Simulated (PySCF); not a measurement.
**C$_{2}$H$_{6}$AlFO$_{4}$: density, localisation and related maps**

Input file:

```
{"job": {"kind": "nmr", "xc": "PBE0", "basis": "pcSseg-1"}, "charge": 0, "multiplicity": 1}
C     -0.584952    -1.623785    -0.441680
O     -0.719433    -0.428342    -0.659748
Al    -0.918231     1.440883    -0.181867
O     -0.371386     2.297696    -1.561167
O      0.108527     1.361204     1.214509
O      0.439868    -2.175508     0.113575
C      1.533560    -1.329364     0.521686
F     -2.494986     1.627163     0.182397
H     -1.337968    -2.368012    -0.755093
H     -1.025204     2.616057    -2.185829
H     -0.029977     1.970469     1.942714
H      1.154883    -0.476973     1.109875
H      2.203690    -1.978674     1.093256
H      2.042021    -0.949313    -0.375745
```

Command:

```sh
OMP_NUM_THREADS=1 python cluster_run.py task.json out
```

Geometry: PBE0-D3(BJ)/def2-SVP.

The calculation used PBE0/pcSseg-1, SCF density, gas phase, non-relativistic in PySCF 2.14.0.

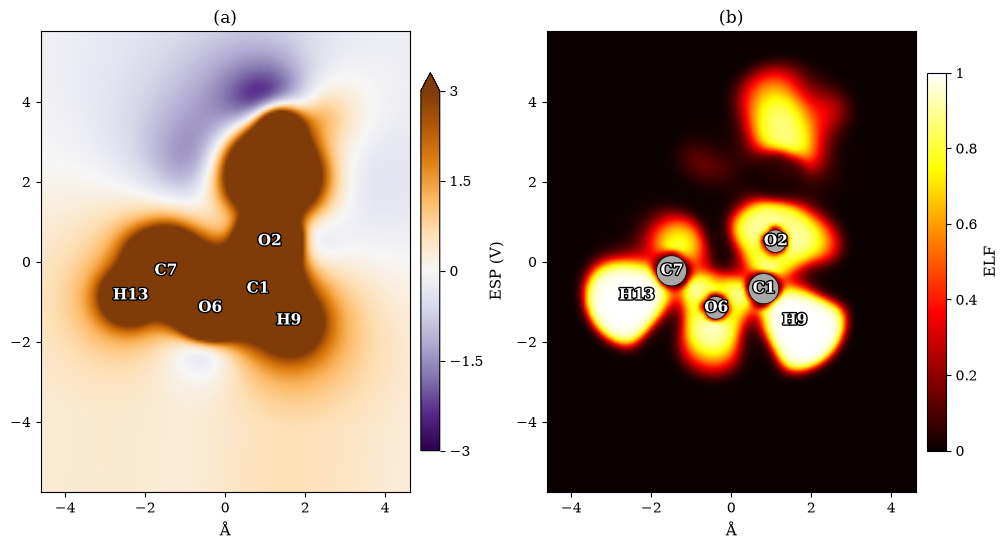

Figure 1. (a) electrostatic potential; (b) ELF on the plane of atoms C1, O6 and C7. Grey discs cover the atomic cores in the ELF map.

What do the fields say about this system?

Atoms in the plane: C, O and H.
C–O (1.22 Å): the ELF peaks at about 0.85 between the atoms: a short, multiple covalent bond.
C–O (1.29 Å): the ELF peaks at about 0.90 between the atoms (a short, strongly polar bond).
C–H (1.09 Å): the ELF climbs to about 1 towards the hydrogen, as it does in any bond to H; an ordinary covalent bond to hydrogen.
The ELF also peaks beside O6 and O2, away from the bonds: lone-pair regions.
In this plane, outside the dense part of the molecule, the potential is most negative (−2.3 V) near O4, which lies off the plane.

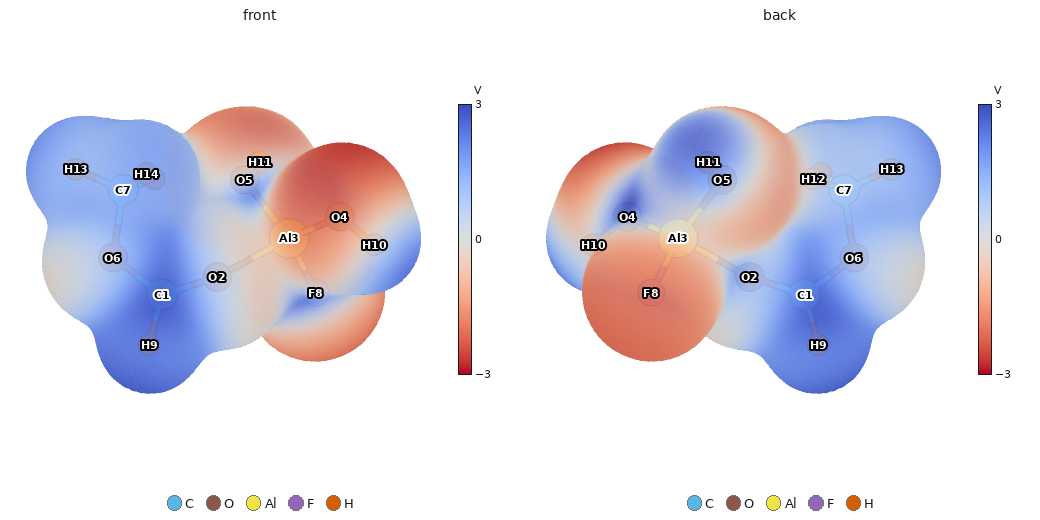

Figure 2. The electrostatic potential painted on the density surface at 0.004 e/bohr³, seen from the front and from behind; the colour scale runs from red (negative) to blue (positive).

Describe the electrostatic potential map.

The most negative region (about −2.6 V) lies over O4, the most positive (about +2.7 V) over C1, Al3 and H9. O4 is a likely acceptor of a hydrogen bond.

Timing: the PBE0/pcSseg-1 NMR shielding run behind this (14 atoms in its input) took 30 s of wall time on one thread of Arm Neoverse V1, with a peak memory of 0.93 GiB. The host was shared, so the time is rough.
